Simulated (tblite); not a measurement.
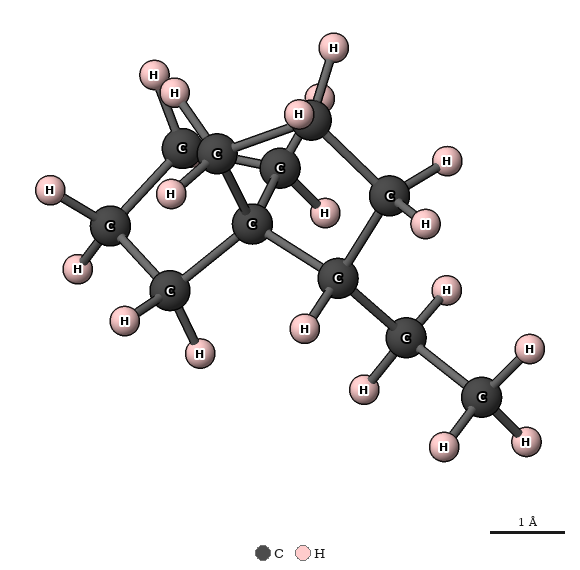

This is the input geometry for a relaxation of C$_{11}$H$_{20}$. Style: ball-and-stick. Shown from a free direction.

The calculation used tblite 0.8.0, GFN2-xTB geometry optimisation, gas phase.

```xyz
31

C     3.1076    0.2506    1.4719
C     1.5967   -0.0039    1.3619
C     1.0564    0.2883   -0.0229
C     1.5814   -0.6574   -1.1092
C     0.5553   -0.6423   -2.2255
C    -0.6186    0.2026   -1.7354
C    -0.4820    0.2031   -0.2007
C    -1.1544   -1.0270    0.4290
C    -2.6406   -0.6745    0.4827
C    -2.7184    0.8546    0.4647
C    -1.2707    1.3403    0.4514
H     3.6622   -0.4093    0.8107
H     3.4384    0.0752    2.5063
H     3.3387    1.2898    1.2112
H     1.4132   -1.0443    1.6481
H     1.0902    0.6159    2.1273
H     1.3558    1.3157   -0.2962
H     1.6737   -1.6916   -0.7121
H     2.5711   -0.3554   -1.4500
H     0.2341   -1.6588   -2.4577
H     0.9753   -0.2114   -3.1463
H    -0.5097    1.2269   -2.1206
H    -1.5630   -0.1783   -2.0857
H    -0.9992   -1.9630   -0.1379
H    -0.8109   -1.1967    1.4528
H    -3.1261   -1.0856    1.3856
H    -3.1761   -1.0790   -0.3828
H    -3.2653    1.2524    1.3236
H    -3.2329    1.1924   -0.4459
H    -0.9364    1.5047    1.4935
H    -1.1578    2.2955   -0.0772
```

Where does the relaxation end?

Answer. After 50 geometry steps the energy has fallen by 7.41 kJ/mol. H14 moves most after the best rigid fit: 0.12 Å. Largest moves by element: H 0.12 Å, C 0.06 Å. Among the contacts that change: C4–C5 1.516 → 1.538 Å, C11–H30 1.107 → 1.091 Å, C2–C3 1.515 → 1.527 Å, C6–H23 1.077 → 1.088 Å. Bond angles that change, for instance: C7–C8–H25 111.7° → 109.7°, H15–C2–H16 105.9° → 108.0°. Cost: 0.35 s on 2 threads of Intel(R) Xeon(R) 6975P-C (shared host).

The structure at the end:

```xyz
31

C     3.0741    0.2954    1.4965
C     1.5953   -0.0548    1.3649
C     1.0543    0.2665   -0.0262
C     1.5915   -0.6736   -1.1147
C     0.5419   -0.6678   -2.2390
C    -0.6154    0.1964   -1.7250
C    -0.4755    0.1988   -0.1963
C    -1.1595   -1.0278    0.4188
C    -2.6478   -0.6575    0.4833
C    -2.7038    0.8818    0.4600
C    -1.2455    1.3476    0.4579
H     3.6741   -0.3049    0.8172
H     3.4197    0.1108    2.5115
H     3.2411    1.3454    1.2650
H     1.4641   -1.1175    1.5780
H     1.0326    0.5105    2.1114
H     1.3494    1.2936   -0.2725
H     1.7027   -1.6782   -0.7042
H     2.5678   -0.3516   -1.4748
H     0.2015   -1.6823   -2.4478
H     0.9483   -0.2638   -3.1659
H    -0.5101    1.2178   -2.0958
H    -1.5819   -0.1815   -2.0510
H    -0.9867   -1.9321   -0.1615
H    -0.7820   -1.1914    1.4276
H    -3.1110   -1.0612    1.3832
H    -3.1844   -1.0705   -0.3711
H    -3.2492    1.2791    1.3154
H    -3.2076    1.2292   -0.4422
H    -0.8957    1.4819    1.4829
H    -1.1143    2.2913   -0.0709
```

After the run, drawn alike:

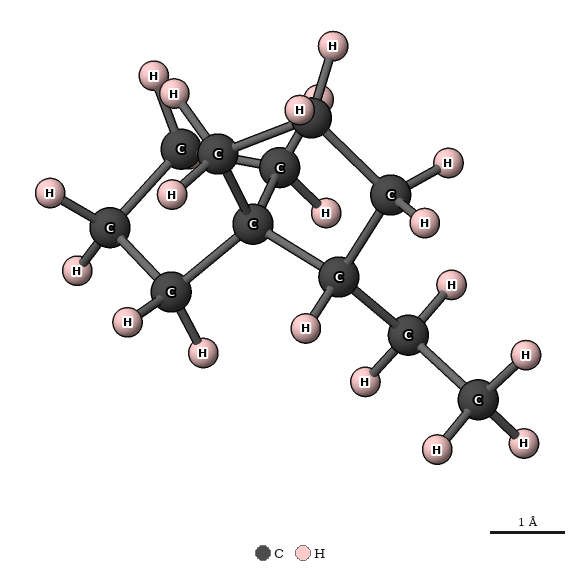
